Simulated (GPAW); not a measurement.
# Geometry or basis: what sets the conductance of CO in line between two Fe chains

Aim: the conductance of CO in line between two Fe chains after relaxation, and whether geometry, basis or functional moves it most.

Main program and level: GPAW 26.7.0; GPAW LCAO, PAW setups; relaxation of the junction within the symmetry of its start, lead ends held, in the first sound run; inputs show where later runs differ.

### Step 1. The starting structure

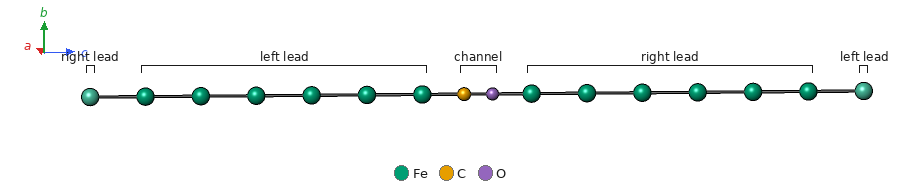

The starting structure, seen from the side, with the c axis across the page (iron teal, carbon orange, oxygen purple). Some periodic images of atoms are drawn too.

The cell holds 14 atoms: 12 Fe, 1 C and 1 O. Cell: a = 9.000 Å, b = 9.000 Å, c = 29.320 Å, α = 90.0°, β = 90.0°, γ = 90.0°. Regions: left lead, 6 atoms (6 Fe); channel, 2 atoms (1 C and 1 O); right lead, 6 atoms (6 Fe). Vacuum lies along a and b. The structure is stacked along c, and the current runs across the ab planes.

### Step 2. Relaxing the atoms

Transmission follows bond lengths closely, so the atoms between the held lead ends are relaxed first, within whatever symmetry the start has.

Input file run.py:

```python
import json
from ase import Atoms
from ase.constraints import FixAtoms
from ase.optimize import BFGS
from gpaw import GPAW, FermiDirac

device = Atoms(
    ['Fe', 'Fe', 'Fe', 'Fe', 'Fe', 'Fe', 'C', 'O', 'Fe', 'Fe', 'Fe', 'Fe', 'Fe', 'Fe'],
    positions=[
        [4.50000, 4.50000, 1.13000],
        [4.50000, 4.50000, 3.39000],
        [4.50000, 4.50000, 5.65000],
        [4.50000, 4.50000, 7.91000],
        [4.50000, 4.50000, 10.17000],
        [4.50000, 4.50000, 12.43000],
        [4.50000, 4.50000, 14.13520],
        [4.50000, 4.50000, 15.29520],
        [4.50000, 4.50000, 16.89030],
        [4.50000, 4.50000, 19.15030],
        [4.50000, 4.50000, 21.41030],
        [4.50000, 4.50000, 23.67030],
        [4.50000, 4.50000, 25.93030],
        [4.50000, 4.50000, 28.19030]],
    cell=[[9.0, 0.0, 0.0], [0.0, 9.0, 0.0], [0.0, 0.0, 29.3203]],
    pbc=True,
    magmoms=[3.0, 3.0, 3.0, 3.0, 3.0, 3.0, 0.0, 0.0, 3.0, 3.0, 3.0, 3.0, 3.0, 3.0])

device.set_constraint(FixAtoms([0, 1, 2, 3, 4, 9, 10, 11, 12, 13]))
device.calc = GPAW(mode='lcao', basis='dzp', xc='PBE', h=0.18,
                   kpts={'size': (1, 1, 3), 'gamma': True},
                   symmetry={'tolerance': 1e-3, 'extra_ids': [1, 1, 1, 1, 1, 0, 0, 0, 0, 1, 1, 1, 1, 1]},
                   occupations=FermiDirac(0.1), maxiter=250,
                   mixer=dict(beta=0.05, nmaxold=8, weight=100.0),
                   convergence=dict(density=0.0001), txt='relax.txt')
path = []
opt = BFGS(device, maxstep=0.15)
opt.attach(lambda: path.append((device.get_potential_energy(), device.positions.tolist(), device.get_forces().tolist())))
relaxed = bool(opt.run(fmax=0.05, steps=50))
json.dump(dict(relaxed=relaxed, path=path, positions=device.positions.tolist(), moments=device.get_magnetic_moments().tolist(),
               forces=device.get_forces(apply_constraint=False).tolist()), open('result.json', 'w'))
```

The run is started by

```console
OMP_NUM_THREADS=1 OPENBLAS_NUM_THREADS=1 python run.py
```

What it wrote:

```text
Step          Energy          fmax
BFGS:    0      -71.333100        8.864431
BFGS:    1      -72.251975        2.437570
BFGS:    2      -72.351351        3.012114
BFGS:    3      -72.410403        0.355993
BFGS:    4      -72.412631        0.132729
BFGS:    5      -72.413300        0.120589
BFGS:    6      -72.414506        0.287952
BFGS:    7      -72.415313        0.244516
BFGS:    8      -72.415671        0.091232
BFGS:    9      -72.415750        0.012785
```

Wall time 28 min (1 thread of Arm Neoverse V1, shared host); peak memory 1.6 GiB.

The steps of the relaxation:

```csv
step,energy less that of the first step (eV),largest force (eV/Å)
1,0.0000,8.8644
2,-0.9247,2.4376
3,-1.0319,3.0121
4,-1.0924,0.3560
5,-1.0945,0.1327
6,-1.0952,0.1206
7,-1.0967,0.2880
8,-1.0978,0.2445
9,-1.0981,0.0912
10,-1.0983,0.0128
```

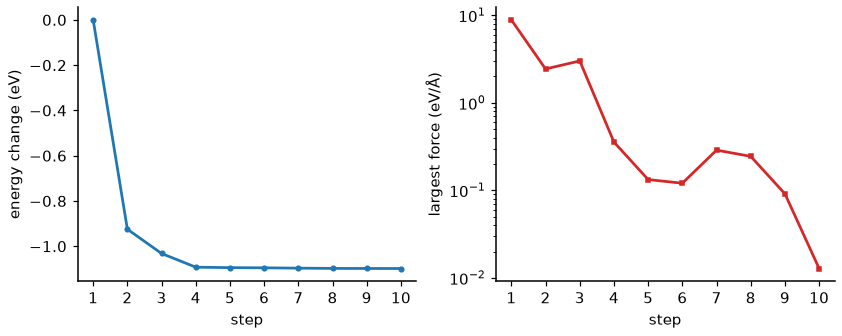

Energy and largest force along the relaxation.

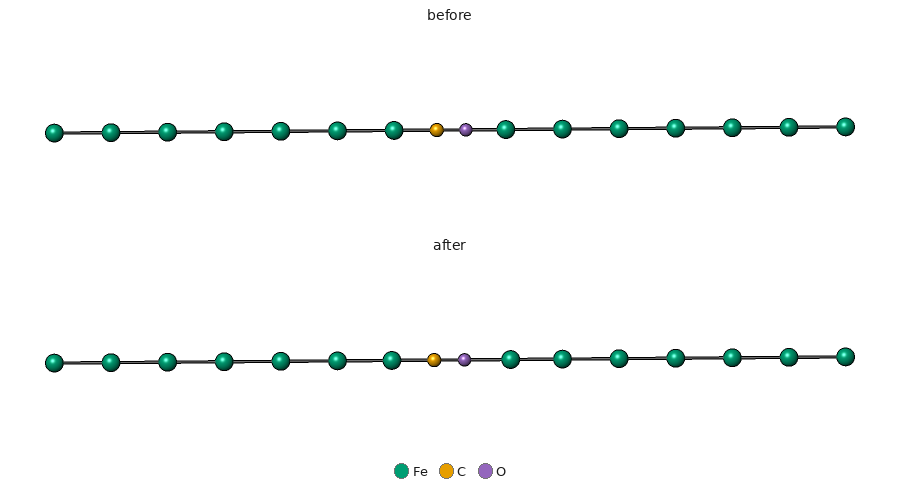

The structure before and after the relaxation, drawn at the same scale.

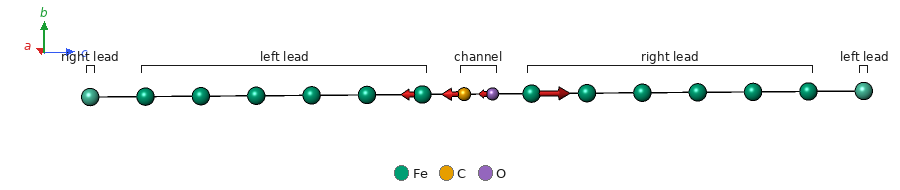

Displacements in the relaxation, exaggerated; the longest in the cell stands for 0.19 Å. Some periodic images of atoms are drawn too.

The atoms that moved most (Å):

```csv
atom,dx,dy,dz,length
Fe9,0.000,0.000,0.192,0.192
C7,0.000,0.000,-0.106,0.106
Fe6,0.000,0.000,-0.089,0.089
O8,0.000,0.000,-0.054,0.054
```

This step gave:

| Item | Value |
| --- | --- |
| sum of the site moments | 36.24 μB |

Site moment by atom:

```csv
atom,site moment (μB)
Fe1,3.13
Fe2,3.11
Fe3,3.11
Fe4,3.13
Fe5,3.05
Fe6,2.35
C7,-0.09
O8,-0.02
Fe9,2.95
Fe10,3.03
Fe11,3.14
Fe12,3.11
Fe13,3.11
Fe14,3.12
```

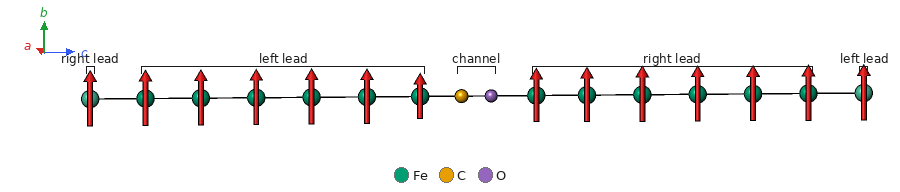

Site moment as arrows, the longest 3.14 μB. Up and down stand for the sign. Arrows give size and sign along the axis of quantisation, drawn up and down the page. Some periodic images of atoms are drawn too.

The relaxation lowered the energy of the cell by 1.10 eV (energies extrapolated to zero smearing; the optimiser's log prints free energies). The largest force left on a free atom is 0.013 eV/Å.

### Step 3. GPAW, dzp

Localised orbitals split the wire into layers that couple to their neighbours alone, which is what the Green's function method needs; double zeta with polarisation is the usual level for numbers.

This step: GPAW LCAO, PAW setups; Landauer transmission from Green's functions with principal layers (ASE), zero bias (GPAW 26.7.0).

Input file run.py:

```python
import json
import numpy as np
from ase import Atoms
from ase.transport.calculators import TransportCalculator
from gpaw import GPAW, FermiDirac
from gpaw.lcao.tools import get_lcao_hamiltonian
from scipy.linalg import eigh

# The junction with lead layers at both ends, along the third cell vector
device = Atoms(
    ['Fe', 'Fe', 'Fe', 'Fe', 'Fe', 'Fe', 'C', 'O', 'Fe', 'Fe', 'Fe', 'Fe', 'Fe', 'Fe'],
    positions=[
        [4.50000, 4.50000, 1.13000],
        [4.50000, 4.50000, 3.39000],
        [4.50000, 4.50000, 5.65000],
        [4.50000, 4.50000, 7.91000],
        [4.50000, 4.50000, 10.17000],
        [4.50000, 4.50000, 12.34136],
        [4.50000, 4.50000, 14.02879],
        [4.50000, 4.50000, 15.24107],
        [4.50000, 4.50000, 17.08208],
        [4.50000, 4.50000, 19.15030],
        [4.50000, 4.50000, 21.41030],
        [4.50000, 4.50000, 23.67030],
        [4.50000, 4.50000, 25.93030],
        [4.50000, 4.50000, 28.19030]],
    cell=[[9.0, 0.0, 0.0], [0.0, 9.0, 0.0], [0.0, 0.0, 29.3203]],
    pbc=True,
    magmoms=[3.0, 3.0, 3.0, 3.0, 3.0, 3.0, 0.0, 0.0, 3.0, 3.0, 3.0, 3.0, 3.0, 3.0])

# One principal layer of the lead: the first 3 atoms of the device
lead = Atoms(
    ['Fe', 'Fe', 'Fe'],
    positions=[
        [4.50000, 4.50000, 1.13000],
        [4.50000, 4.50000, 3.39000],
        [4.50000, 4.50000, 5.65000]],
    cell=[[9.0, 0.0, 0.0], [0.0, 9.0, 0.0], [0.0, 0.0, 6.78]],
    pbc=True,
    magmoms=[3.0, 3.0, 3.0])

settings = dict(mode='lcao', basis='dzp', xc='PBE', h=0.18,
                occupations=FermiDirac(0.1), maxiter=250,
                mixer=dict(beta=0.05, nmaxold=8, weight=100.0),
                convergence=dict(density=0.0001))
energies = np.arange(-2, 2 + 1e-9, 0.025)
eta = 0.0001
n1, n2 = 1, 1
# k and -k transmit alike, so half of the mesh across the current serves
mesh = [(i, j) for i in range(n1) for j in range(n2) if (i, j) <= (-i % n1, -j % n2)]
weights = np.array([1 if (i, j) == (-i % n1, -j % n2) else 2 for i, j in mesh]) / (n1 * n2)

# [... helper functions left out ...]
fermi_lead = ground_state(lead, (1, 1, 17), 'lead.txt')
fermi_device = ground_state(device, (1, 1, 3), 'device.txt')
# [... loop over the mesh left out, but for ...]
        # Shift the lead onto the potential of the device's first layer
        shift = ((H[:, 0, 0] - H0[:, 0, 0]) / S0[0, 0]).real.mean()
# [...]
kT = 8.617333e-5 * 300
bias = [0.1, 0.2, 0.5, 1.0, 1.5, 2.0]
# [... integrals and printing left out ...]
```

What it wrote:

```text
basis functions: device 206, principal layer 45
Fermi level: lead -1.7343 eV, device -1.8736 eV; lead shifted by 0.0167 eV
largest coupling past the next layer 5.77e-05 eV, largest misfit of the first layer 0.139 eV
  E-E_F (eV)   T up        T down      [channel counts left out]
    -2.000    8.9887e-01  1.6837e-02
    -1.975    9.0756e-01  1.6844e-02
    -1.950    9.1866e-01  1.6843e-02
    -1.925    9.3190e-01  1.6836e-02
    -1.900    9.4693e-01  1.6821e-02
    -1.875    9.6329e-01  1.6798e-02
    -1.850    9.8040e-01  1.6768e-02
    -1.825    9.9758e-01  1.6730e-02
    -1.800    1.0141e+00  1.6684e-02
    -1.775    1.0294e+00  1.6629e-02
    -1.750    1.0422e+00  1.6565e-02
    -1.725    1.0524e+00  1.6490e-02
    -1.700    1.0594e+00  1.6405e-02
    -1.675    1.0630e+00  1.6309e-02
    -1.650    1.0631e+00  1.6201e-02
    -1.625    1.0601e+00  1.6079e-02
[...]
1.825    5.3759e-02  1.2023e+00
     1.850    5.3846e-02  1.2157e+00
     1.875    5.3928e-02  1.2005e+00
     1.900    5.4006e-02  1.0664e+00
     1.925    5.4078e-02  5.9658e-02
     1.950    5.4144e-02  6.0149e-02
     1.975    5.4205e-02  6.0616e-02
     2.000    5.4261e-02  6.1051e-02
conductance at 300 K: 0.44078 G0 a cell; thermopower 0.08074 uV/K
current from the zero-bias T(E) at 0.1 V: 3.4159 uA
current from the zero-bias T(E) at 0.2 V: 6.8358 uA
current from the zero-bias T(E) at 0.5 V: 17.163 uA
current from the zero-bias T(E) at 1.0 V: 34.866 uA
current from the zero-bias T(E) at 1.5 V: 53.584 uA
current from the zero-bias T(E) at 2.0 V: 73.339 uA
```

Run time: 13 min. Hardware: 1 thread; peak memory 1.7 GiB.

Numbers from this step:

```yaml
conductance: 0.4408 G₀
largest_coupling_past_the_next_principal_layer: 5.77e-5 eV
largest_misfit_of_the_first_principal_layer: 0.1386 eV
shift_that_aligns_the_lead: 0.01666 eV
basis_functions_of_the_junction: 206
basis_functions_of_a_principal_layer: 45
transmission_at_the_fermi_level_spin_up: 0.05144
transmission_at_the_fermi_level_spin_down: 0.8296
```

Each spin. The transmission, zone mean by energy, zero at the Fermi level:

```csv
energy (eV),"T, spin up","T, spin down"
-2.0000,0.899,0.0168
-1.7500,1.04,0.0166
-1.6500,1.06,0.0162
-1.5000,1.02,0.0152
-1.2500,0.889,1.02
-1.2000,0.975,0.962
-1.1500,0.651,0.925
-1.0000,0.105,1.01
-0.9250,0.0874,1.09
-0.7500,0.0701,1.04
-0.5000,0.0593,0.925
-0.2500,0.0547,0.848
0.0000,0.0514,0.830
0.2500,0.0496,0.837
0.5000,0.0489,0.840
0.7500,0.0490,0.837
1.0000,0.0498,0.866
1.2500,0.0510,0.931
1.5000,0.0523,0.991
1.7500,0.0535,1.13
1.8500,0.0538,1.22
2.0000,0.0543,0.0611
```

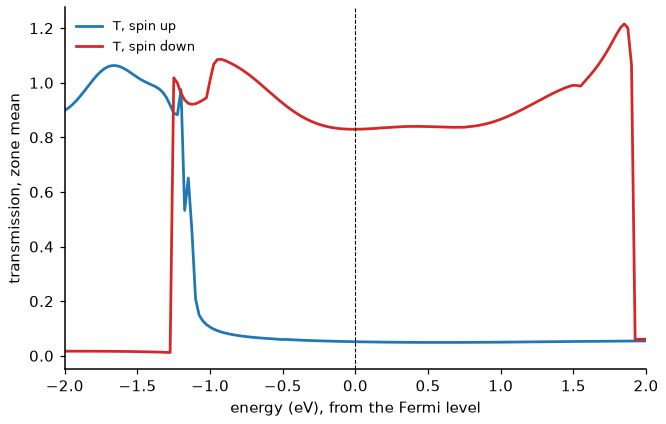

Transmission, zone mean against energy.

Not self-consistent under bias; the bias window is split evenly. The current through one cell, from the zero-bias transmission by bias:

```csv
bias (V),"current through one cell, from the zero-bias transmission (μA)"
0.100,3.42
0.200,6.84
0.500,17.2
1.000,34.9
1.500,53.6
2.000,73.3
```

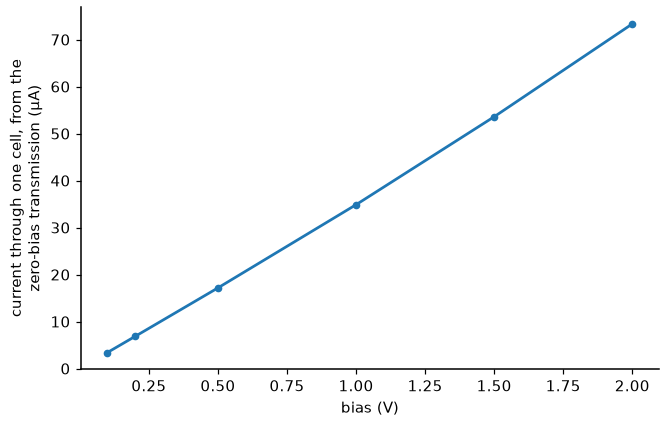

Current through one cell, from the zero-bias transmission, plotted against bias.

Transmission of the three most open eigenchannels against energy, zero at the Fermi level:

```csv
energy (eV),channel 1 up,channel 2 up,channel 3 up,channel 1 down,channel 2 down,channel 3 down
-2.000,0.417,0.417,0.0655,0.0168,0,0
-1.500,0.468,0.468,0.0841,0.0152,0,0
-1.000,0.105,3.5e-10,3.5e-10,0.478,0.478,0.0497
-0.500,0.0593,0,0,0.432,0.432,0.0605
0.000,0.0514,0,0,0.388,0.388,0.0511
0.500,0.0489,0,0,0.379,0.379,0.0794
1.000,0.0498,0,0,0.391,0.391,0.0812
1.500,0.0523,0,0,0.463,0.463,0.0572
2.000,0.0543,0,0,0.0611,6.4e-10,6.4e-10
```

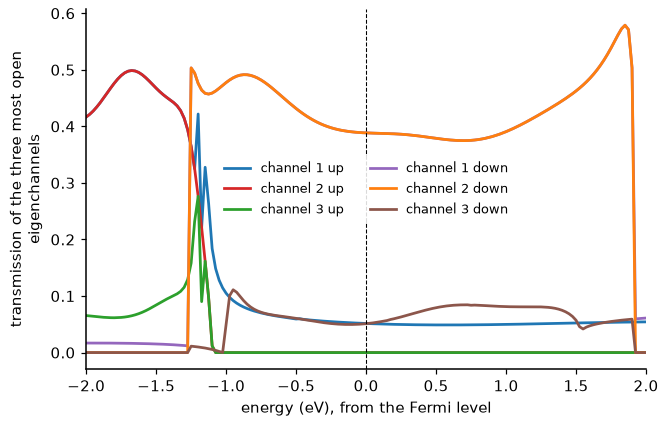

Transmission of the three most open eigenchannels, plotted against energy.

Couplings past the next layer reach 5.8e-5 eV, small enough to drop; the matrix elements of the cell's first layer differ from the bulk lead's by up to 0.14 eV. That layer keeps its own values in the calculation, and only beyond it is the lead taken as perfect. The Fermi levels of lead and junction count from different zeros of potential, one for each periodic cell; with both set to zero, the small remaining shift is what aligns them. By hand: G = 0.4408 × 77.48 μS = 34.2 μS, a resistance of 29.3 kΩ; at 0.1 V a linear junction would pass 3.42 μA, and the integral over the bias window gives 3.42 μA.

[end of part 1 of 3]

[Logs are printed without paths, hosts, clocks, repeated set-up lines and the standing remarks that a program may print on its own settings, such as how far it seeks lower states.]

[Hosts, paths, dates, database ids (printed as entryN), source tags and the programs' standing remarks are cut or masked in the printed files.]
